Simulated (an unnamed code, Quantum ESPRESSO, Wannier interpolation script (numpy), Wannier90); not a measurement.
# Berry curvature and Hall response of 2H CrTe2 monolayer

How large a transverse current does the Berry curvature of 2H CrTe2 monolayer drive, and how does it follow the filling?

Calculated with the unnamed code; PBE, plane waves, spinors with spin–orbit coupling; Wannier interpolation.

**1. Starting point**

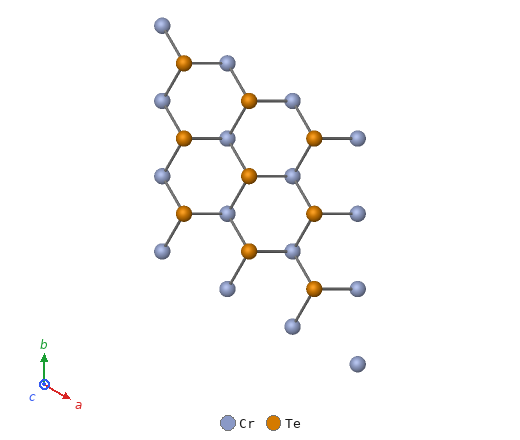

The cell as given, from above (chromium light blue, tellurium orange). 3×3×1 cells are drawn. Bonds to atoms that aren't drawn are left out. Some periodic images of atoms are drawn too.

The cell holds 3 atoms: 1 Cr and 2 Te. Its edges and angles: a = 3.529 Å, b = 3.529 Å, c = 16.590 Å, α = 90.0°, β = 90.0°, γ = 120.0°. own sheet built from covalent radii, 13 A of vacuum; start for a relaxation. Vacuum lies along c.

 

**2. Coarse relaxation**

The built sheet is only a guess, so atoms and in-plane cell are relaxed first, cheaply: no spin–orbit coupling and a coarse mesh. The height of the cell is held.

The input, input.yaml:

```yaml
crystal:
  lattice:
    - [3.52898, 0.0, 0.0]
    - [-1.76449, 3.056186, 0.0]
    - [0.0, 0.0, 16.59]
  atoms:
    - { symbol: Cr, position: [0.0, 0.0, 0.5], spin: 3.0 }
    - { symbol: Te, position: [0.33333333, 0.66666667, 0.60812708] }
    - { symbol: Te, position: [0.33333333, 0.66666667, 0.39187292] }
magnetization:
  spin_polarized: true
kpoints:
  mp_grid: { grid: [6, 6, 1] }
scf:
  occupations: { method: fermi_dirac, width: 0.05 }
  max_iter: 100
  lower_state_search: "off"
hamiltonian:
  xc: pbe
  pseudopotentials: { kind: paw, paw: { folder: soft_1 } }
relax:
  adjacent_minimum: "off"
  f_tol: 0.05
  max_steps: 40
  cell: { fix: [c, alpha, beta] }
```

Launch:

```
$ dft run input.yaml --threads 4 --pin off --max-ram 10240MiB --backend cpu --events-out ev --progress --plain --runs-dir out
```

Numbers of over 12 decimals in the logs are rounded to 6 here.

What it wrote:

```text
Engine: dft, x86_64-unknown-linux-gnu
Pseudopotentials: kind: paw
Pseudopotential: Cr, paw, valence charge 14, recommended cutoff 420 eV (normal), soft_1/Cr.paw
Pseudopotential: Te, paw, valence charge 16, recommended cutoff 420 eV (normal), soft_1/Te.paw
Functional definition: PBE
  parameter kappa = 0.804
  parameter beta = 0.066725
[...]
cell:  # Å, volume = 192.1550 Å³
    - [3.657104, 0, 0.0]
    - [-1.828552, 3.167145, 0.0]
    - [0.0, 0.0, 16.59]
  atoms:
    - { symbol: Cr, position: [3.7007434429898756e-17, 3.289549685743081e-17, 0.5] }
    - { symbol: Te, position: [0.333333, 0.666667, 0.602196] }
    - { symbol: Te, position: [0.333333, 0.666667, 0.397804] }
[key lines of the parts left out:]
SCF converged after 10 iterations
Magnetization: 2.0008 μB (24.0004 up, 21.9996 down)
Free energy (F): -17338.070674 eV
Fermi energy:    1.303648 eV
P = ⅓ Tr σ = -0.0067 GPa (-0.067 kbar)
```

The job ended after 7.7 s (4 threads of Intel Xeon Platinum 8375C at 2.90GHz (Ice Lake), shared host; peak memory 0.55 GiB).

Step by step:

| step | energy less that of the first step (eV) | largest force component (eV/Å) | pressure (GPa) | volume (Å³) |
| --- | --- | --- | --- | --- |
| 1 | 0.0000 | 0.4497 | 0.38 | 178.93 |
| 2 | -0.0237 | 0.8844 | 1.01 | 195.87 |
| 3 | -0.0966 | 0.0098 | 0.17 | 189.92 |
| 4 | -0.0980 | 0.0447 | 0.00 | 191.37 |
| 5 | -0.0984 | 0.0064 | 0.00 | 192.15 |
| 6* | -0.0995 | 0.0069 | -0.01 | 192.15 |

Relaxation steps marked * repeat the geometry before them on a plane-wave basis chosen anew for their cell, so energy and pressure can jump there.

Forces are held to the 12 operations that the run works with; a distortion that breaks them can't arise in this run.

| cell as run | before | after | change |
| --- | --- | --- | --- |
| a (Å) | 3.529 | 3.657 | +3.6 % |
| b (Å) | 3.529 | 3.657 | +3.6 % |

The atoms that moved most (Å, along periodic axes as changes of fractional coordinates times the final cell, across vacuum about the mean position):

| atom | dx | dy | dz | length |
| --- | --- | --- | --- | --- |
| Te2 | 0.000 | 0.000 | -0.098 | 0.098 |
| Te3 | 0.000 | 0.000 | 0.098 | 0.098 |

The relaxed structure:

```cif
data_structure
_symmetry_space_group_name_H-M 'P 1'
_symmetry_Int_Tables_number 1
_cell_length_a 3.6571
_cell_length_b 3.6571
_cell_length_c 16.5900
_cell_angle_alpha 90.000
_cell_angle_beta 90.000
_cell_angle_gamma 120.000
_cell_volume 192.15
loop_
_atom_site_label
_atom_site_type_symbol
_atom_site_fract_x
_atom_site_fract_y
_atom_site_fract_z
_atom_site_occupancy
Cr1 Cr 0.00000 0.00000 0.50000 1
Te2 Te 0.33333 0.66667 0.60220 1
Te3 Te 0.33333 0.66667 0.39780 1
```

**3. Relaxation**

A finer mesh and a tighter force limit carry the relaxation on; a new start also renews the basis for the changed cell.

input.yaml, the sections that differ from step 2:

```yaml
crystal:
  lattice:
    - [3.6571041673, 0.0, 0.0]
    - [-1.8285520836, 3.1671451131, 0.0]
    - [0.0, 0.0, 16.59]
  atoms:
    - { symbol: Cr, position: [0.0, 0.0, 0.5], spin: 3.0 }
    - { symbol: Te, position: [0.3333333333, 0.6666666667, 0.6021958879] }
    - { symbol: Te, position: [0.3333333333, 0.6666666667, 0.3978041121] }
kpoints:
  mp_grid: { grid: [8, 8, 1] }
relax:
  adjacent_minimum: "off"
  f_tol: 0.01
  max_steps: 60
  cell: { fix: [c, alpha, beta] }
# magnetization, scf, hamiltonian: as in step 2
```

What it wrote:

```text
[...]
Crystal: 3 atoms, lattice volume = 192.155 Å³
Basis set: ecut = 420 eV, 3715 PW (Γ), exchange–correlation on 50×50×240 points (8 copies of the dense FFT grid, shifted against one another)
Bands: 30, of which v1, the nominal top of the filled ones, is band 23 counted from 1 (22 counted from 0)
Symmetry: 12 space group operations
[...]
--- Relaxed structure (3 steps of the walk, 2 accepted, 1 SCFs on fresh bases) ---
[...]
cell:  # Å, volume = 192.3450 Å³
    - [3.658911, -2.8881825794247914e-11, 0.0]
    - [-1.829456, 3.168710, 0.0]
    - [0.0, 0.0, 16.59]
  atoms:
    - { symbol: Cr, position: [0.0, -2.8783559898885975e-17, 0.5] }
    - { symbol: Te, position: [0.333333, 0.666667, 0.601989] }
    - { symbol: Te, position: [0.333333, 0.666667, 0.398011] }
[key lines of the parts left out:]
SCF converged after 9 iterations
Magnetization: 2.0004 μB (24.0002 up, 21.9998 down)
Free energy (F): -17338.071932 eV
Fermi energy:    1.298151 eV
P = ⅓ Tr σ = 0.0019 GPa (0.019 kbar)
```

The job ended after 8.4 s (4 threads; peak memory 0.57 GiB; 31 s of CPU time).

Little changed from the start: no atom moved by 0.005 Å and no cell edge by 0.1 %.

The relaxations use PAW potentials, the runs below norm-conserving ones.

**4. SCF on spinors**

Without spin–orbit coupling the anomalous Hall conductivity of a collinear magnet vanishes, so the run uses two-component states. It also sets the energy scale for the windows of the Wannier step. With the coupling on, the direction of the moments lowers the symmetry and decides which components may be finite. A path through the zone is solved too, as a test for the model.

Starting order: parallel moments, majority spin along (0.00, 0.00, 1.00).

The input, input.yaml:

```yaml
crystal:
  lattice:
    - [3.6589113368, 0.0, 0.0]
    - [-1.8294556684, 3.1687101679, 0.0]
    - [0.0, 0.0, 16.59]
  atoms:
    - { symbol: Cr, position: [0.0, 0.0, 0.5], spin: 3.0, spin_axis: [0.0, 0.0, 1.0] }
    - { symbol: Te, position: [0.3333333333, 0.6666666667, 0.6019888114] }
    - { symbol: Te, position: [0.3333333333, 0.6666666667, 0.3980111886] }
kpoints:
  mp_grid: { grid: [7, 7, 1] }
  band_path:
    path:
      - [0.0, 0.0, 0.0]
      - [0.5, 0.0, 0.0]
      - [0.3333333333, 0.3333333333, 0.0]
      - [0.0, 0.0, 0.0]
    npoints: 15
scf:
  occupations: { method: fermi_dirac, width: 0.05 }
  n_extra_bands: 12
  max_iter: 120
  lower_state_search: "off"
  convergence: { dr2_threshold: 1.0e-08 }
hamiltonian:
  xc: pbe
  pseudopotentials: { kind: nc_fr }
magnetization:
  noncollinear: true
  spin_orbit: true
basis:
  ecutwfc: 1020.0
output:
  write_bands: true
  eigenvalues: true
checkpoint:
  write: ck
```

What it wrote:

```text
Warning: basis.ecutwfc = 1020 eV is below the records' recommended 1278.935154 eV, and the density's cutoff is lower with it unless basis.ecutrho_ratio is high enough to keep the records' density cutoff: compare with a run at a higher cutoff
[...]
Crystal: 3 atoms, lattice volume = 192.345 Å³
Basis set: ecut = 1020 eV, 14283 PW (Γ)
Bands: 58, of which v1, the nominal top of the filled ones, is band 46 counted from 1 (45 counted from 0)
Symmetry: 6 space group operations + 6 with time reversal
[...]
k-points: 12 of 49 (time reversal used)
Projection manifold: j_resolved (fully-relativistic pseudo-atomic orbitals)
[...]
Starting moments: Σ|m| = 3 μB on 1 of 3 sites
[...]
SCF iter   1: F=—  HF=-8122.733334 eV  |F-HF|=—  |Δ(HF+E_count)|=         —  Δρ=6.99e-2  dr2=1.21e1  dr2_m=2.01e0  ethr=3.10e-3  |M|=1.77e0 ∫|m|=2.56e0 μB  |m|>n=1.0e-1 m-floor=1.0e-1 τ_xc=0.0e0 mc-row=1.0e-1  β_m=0.30  ⟨swp⟩=12.8  Hψ=4071  notcnv=0  defer=9
[...]
SCF iter   6: F=—  HF=-8121.618744 eV  |F-HF|=—  |Δ(HF+E_count)|=   3.18e-4  Δρ=8.80e-4  dr2=1.71e-3  dr2_m=1.20e-4  ethr=5.20e-6  |M|=2.07e0 ∫|m|=3.32e0 μB  |m|>n=9.4e-5 m-floor=9.4e-5 τ_xc=1.3e-2 mc-row=9.4e-5 uncertified=23610  β_m=0.30  ⟨swp⟩=2.2  Hψ=1113  notcnv=0  defer=43
[...]
spin-set hold released at iteration 6 (site moments contracting): the magnetisation degrees of freedom join the quasi-Newton model from the next iteration; the mixer history was flushed
SCF iter   7: F=—  HF=-8121.619454 eV  |F-HF|=—  |Δ(HF+E_count)|=   7.10e-4  Δρ=1.67e-3  dr2=1.02e-2  dr2_m=1.18e-4  ethr=3.72e-6  |M|=2.06e0 ∫|m|=3.31e0 μB  |m|>n=1.7e-2 m-floor=1.7e-2 τ_xc=1.5e-2 mc-row=1.7e-2 uncertified=20602  β_m=0.16  ⟨swp⟩=2.0  Hψ=843  notcnv=0  defer=43  recentre
[...]
SCF iter  14: F=-8121.618798 eV  HF=-8121.618798 eV  |F-HF|=7.64e-10  |Δ(HF+E_count)|=   1.24e-8  Δρ=1.90e-6  dr2=2.43e-9  dr2_m=2.45e-9  ethr=2.17e-11  |M|=2.07e0 ∫|m|=3.33e0 μB  |m|>n=3.4e-4 m-floor=3.9e-4 τ_xc=2.2e-2 mc-row=3.9e-4 uncertified=1514  ⟨swp⟩=15.4  Hψ=2837  notcnv=0
SCF 1 converged in 14 iterations: F = -8121.618798 eV  dr2 = 2.43e-9
NSCF: frozen V_eff on 46 k-points
SCF converged after 14 iterations
Magnetization: |M| = 2.0677 μB,  M = (-0.0000, +0.0000, +2.0677) μB
Absolute magnetization: 3.3311 μB (∫|m|)
  site 0: m = (-0.0000, -0.0000, +2.4708) μB, |m| = 2.4708 μB  (R = 1.12 Å)
  site 1: m = (-0.0000, +0.0000, -0.1851) μB, |m| = 0.1851 μB  (R = 1.12 Å)
  site 2: m = (+0.0000, -0.0000, -0.1851) μB, |m| = 0.1851 μB  (R = 1.12 Å)
Free energy (F): -8121.618798 eV
[...]
Internal energy: -8121.596007 eV  (E = F + TS)
E sigma→0 (E₀):  -8121.607402 eV
Entropy (-TS):   -0.022792 eV (-7.597 meV/atom)
Fermi energy:    1.359104 eV
[...]
--- Band table (eV; the first three rows and the last of 12) ---
  k-point 0: bands = [... 42 lower, 0.8529, 1.1104, 1.4057, 2.7711, 3.3026, 3.4662, 3.7977, 3.8865, ... 8 higher]
  k-point 1: bands = [... 42 lower, 0.6671, 0.8412, 1.0373, 2.3321, 2.6317, 2.7421, 3.1087, 3.4838, ... 8 higher]
  k-point 2: bands = [... 42 lower, 0.3517, 0.4696, 0.7420, 1.3225, 2.1033, 2.1952, 2.5343, 3.5954, ... 8 higher]
  k-point 11: bands = [... 42 lower, 0.0120, 0.0888, 0.5644, 0.6532, 1.4842, 2.2193, 2.6015, 3.5328, ... 8 higher]
```

Run time: 73 s. Hardware: 4 threads; peak memory 3.1 GiB.

The column dr2 measures how far the density is from self-consistency, as an energy; F and HF (Harris–Foulkes) agree once it is small.

Numbers from this step:

```
Fermi energy  : 1.359 eV
magnetization : 2.068 μB
```

Spin moment about the atom, smooth weight 0.5 Å wide by atom:

| atom | x (μB) | y (μB) | z (μB) | size |
| --- | --- | --- | --- | --- |
| Cr1 | 0.00 | 0.00 | 2.28 | 2.28 |
| Te2 | 0.00 | 0.00 | -0.14 | 0.14 |
| Te3 | 0.00 | 0.00 | -0.14 | 0.14 |

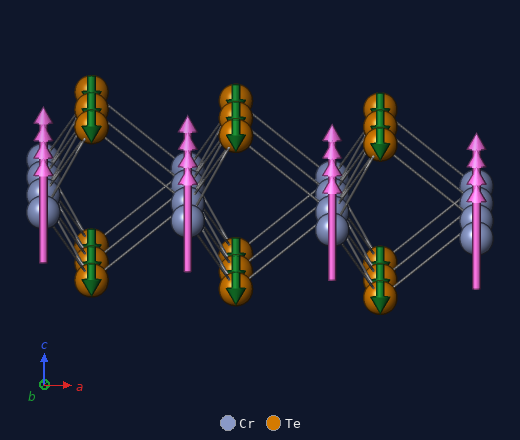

Spin moment about the atom, smooth weight 0.5 Å wide as arrows, the longest 2.28 μB. Each arrow also spans its atom, so small moments look longer than they are. The two directions have two colours. Bonds to atoms that aren't drawn are left out. 3×3×1 cells are drawn. Some periodic images of atoms are drawn too.

The run ends ferromagnetic, in the typed pattern.

The cutoff lies under the one recommended for these potentials, to save time; total energies need not be converged at it.

**5. Topological invariants**

The run restarts from the converged density, follows the filled states over planes of the zone, and reads parities where the symmetry of the state allows it.

input.yaml, the sections that differ from step 4:

```yaml
kpoints:
  mp_grid: { grid: [7, 7, 1] }
checkpoint:
  read: ck
output:
  topological_invariants: true
# crystal, scf, hamiltonian, magnetization, basis: as in step 4
```

What it wrote:

```text
[...]
Crystal: 3 atoms, lattice volume = 192.345 Å³
Basis set: ecut = 1020 eV, 14283 PW (Γ)
Bands: 58, of which v1, the nominal top of the filled ones, is band 46 counted from 1 (45 counted from 0)
Symmetry: 6 space group operations + 6 with time reversal
[...]
k-points: 12 of 49 (time reversal used)
[...]
smallest direct gap kept (no minimum is searched for): 0.0013 eV, known to 3.4e-3 eV, at k = (0.0893, 0.8839, 0.0000) in reciprocal vectors
  plane       C
  k3 = 0      –   in a cell that reaches it, or an image of one, bands 46 and 47 are not found separated: smallest gap kept 0.0013 eV, known to 3.4e-3 eV, at k = (0.0893, 0.8839, 0.0000) in reciprocal vectors
[key lines of the parts left out:]
Converged-ψ floor refinement (derivative, response, wavefunction or occupation consumer): ⟨swp⟩=10.2  Hψ=3067  notcnv=0
SCF converged after 3 iterations
Magnetization: |M| = 2.0677 μB,  M = (+0.0000, +0.0000, +2.0677) μB
Free energy (F): -8121.618798 eV
Fermi energy:    1.359171 eV
```

Elapsed: 89 s, on 4 threads; peak memory 3.8 GiB.

Planes of the zone:

| normal | place | result |
| --- | --- | --- |
| b3 | centre | bands touch or are unresolved |

The lowest 46 bands and the next ones touch, or come too close for this mesh to tell, so no index of the whole zone is read.

**6. The Wannier set**

The dense sums are done on a tight-binding model made from this coarse mesh. The frozen window covers the Fermi energy, where the model has to be best; the outer window reaches high to give the trial orbitals states to project on.

Trial orbitals: Cr 4s, Cr 3d, Te 5s and Te 5p (28 spinor functions). The windows are counted from the Fermi energy of the run before: outer to 10.4 eV above it, frozen to 3.0 eV.

input.yaml: that of step 5 with these lines changed.

```diff
@@ -27,3 +27,12 @@
   read: ck
+  post_process_only: true
 output:
-  topological_invariants: true
+  wannier:
+    kmesh: [4, 4, 1]
+    projections:
+      - { species: Cr, l: s, shell: 4 }
+      - { species: Cr, l: d, shell: 3 }
+      - { species: Te, l: s, shell: 5 }
+      - { species: Te, l: p, shell: 5 }
+    seedname: w
+    disentanglement: { window: [-11.27, 11.74], frozen_window: [-11.27, 4.36] }
```

What it wrote:

```text
[...]
Crystal: 3 atoms, lattice volume = 192.345 Å³
Basis set: ecut = 1020 eV, 14283 PW (Γ)
Bands: 58, of which v1, the nominal top of the filled ones, is band 46 counted from 1 (45 counted from 0)
Symmetry: 6 space group operations + 6 with time reversal
[...]
k-points: 12 of 49 (time reversal used)
Projection manifold: j_resolved (fully-relativistic pseudo-atomic orbitals)
[...]
SCF 1: post-processed at a frozen density
[...]
WARN: eigensolver did not converge (k=0): 2 band(s) unlocked after 20 sweeps at ethr=3.43e-12 eV (storage-precision floor; scheduled 1.00e-12 eV) (lowest unlocked band 56, counted from 0; max residual 1.92e-5 eV among the unlocked bands, 1.92e-5 eV over every band; other slots of this pass that fall short are told together in one closing line; warning suppressed until the next SCF loop or pass starts)
WARN: eigensolver did not converge in 7 slots of this pass, the one above among them; of largest residual over every band (k=1): 4 band(s) unlocked (lowest unlocked band 54, counted from 0; max residual 4.68e-3 eV among the unlocked bands, 4.68e-3 eV over every band); of lowest unlocked band (k=1): band 54
the Wannier pass solved 7 of the 16 points of its mesh, and has the states at the others by symmetry: states obtained by the crystal's operations at points that were solved too leave a residual of 5.74e-13 eV (read by the count's bands and the next), within 1.11e-5 eV
[...]
post-processed at a frozen density (a non-self-consistent diagonalisation pass)
Frozen density: held to its close (this run's Kohn–Sham map moves it by 1.002 times the closing residual that it is held to, a close tighter than 2.5e-8 e/Å³ being held as that figure; up to 4 times is held)
Magnetization: |M| = 2.0677 μB,  M = (+0.0000, -0.0000, +2.0677) μB
Absolute magnetization: 3.3311 μB (∫|m|)
  site 0: m = (+0.0000, -0.0000, +2.4708) μB, |m| = 2.4708 μB  (R = 1.12 Å)
  site 1: m = (+0.0000, -0.0000, -0.1851) μB, |m| = 0.1851 μB  (R = 1.12 Å)
  site 2: m = (+0.0000, -0.0000, -0.1851) μB, |m| = 0.1851 μB  (R = 1.12 Å)
Free energy (F): -8121.618798 eV
[...]
Internal energy: -8121.596007 eV  (E = F + TS)
E sigma→0 (E₀):  -8121.607402 eV
Entropy (-TS):   -0.022792 eV (-7.597 meV/atom)
Fermi energy:    1.359104 eV
[...]
--- Band table (eV; the first three rows and the last of 12) ---
  k-point 0: bands = [... 42 lower, 0.8529, 1.1104, 1.4057, 2.7711, 3.3026, 3.4662, 3.7977, 3.8865, ... 8 higher]
  k-point 1: bands = [... 42 lower, 0.6671, 0.8412, 1.0373, 2.3321, 2.6317, 2.7421, 3.1087, 3.4838, ... 8 higher]
  k-point 2: bands = [... 42 lower, 0.3517, 0.4696, 0.7420, 1.3225, 2.1033, 2.1952, 2.5343, 3.5954, ... 8 higher]
  k-point 11: bands = [... 42 lower, 0.0120, 0.0888, 0.5644, 0.6532, 1.4842, 2.2193, 2.6015, 3.5328, ... 8 higher]
```

It took 55 s on 4 threads; peak memory 2.4 GiB.

The run warns that some states missed the solver's threshold; the test on the path below shows whether that reached the model.

The run wrote the overlaps, projections and energies for the next step.

(Part 1 of 2 ends here.)

[Logs and program files are shortened in this print: banners, set-up blocks, solver, clock and traceback lines can be left out without a mark of their own.]

[Logs are printed without paths, hosts, clocks, repeated set-up lines and the standing remarks that a program may print on its own settings, such as how far it seeks lower states.]

[Hosts, paths, dates, database ids (printed as entryN), source tags and the programs' standing remarks are cut or masked in the printed files.]

[Where a cell is said to come from a database of computed structures, the database is the Materials Project.]

[Lattice constants of own cells that a recipe calls measured were typed without a cited source.]

[This study's Quantum ESPRESSO runs used version 7.5.]
